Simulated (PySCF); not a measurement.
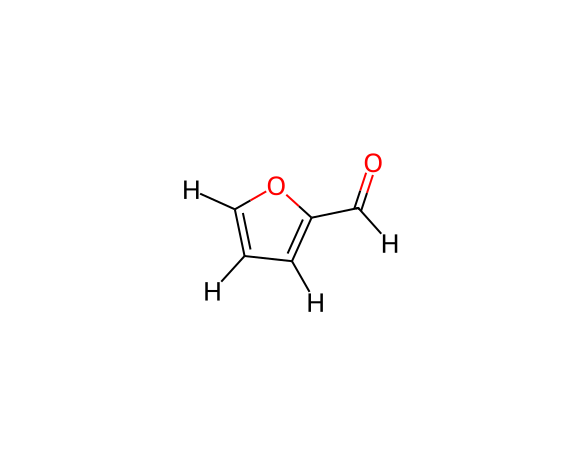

Simulated data, not a measurement (program: PySCF).

2D structure.

> Write the SMILES.

O=Cc1ccco1

> Give the formula, hydrogens included.

C5H4O2.

> An optimisation with PBE0-D3(BJ)/def2-SVP gave a structure of which point group?

Cs. Other conformers may differ.

Cost: the PBE0-D3(BJ)/def2-SVP geometry optimisation behind this (11 atoms in its input) took 25 s (wall time) on one thread (processor not recorded).
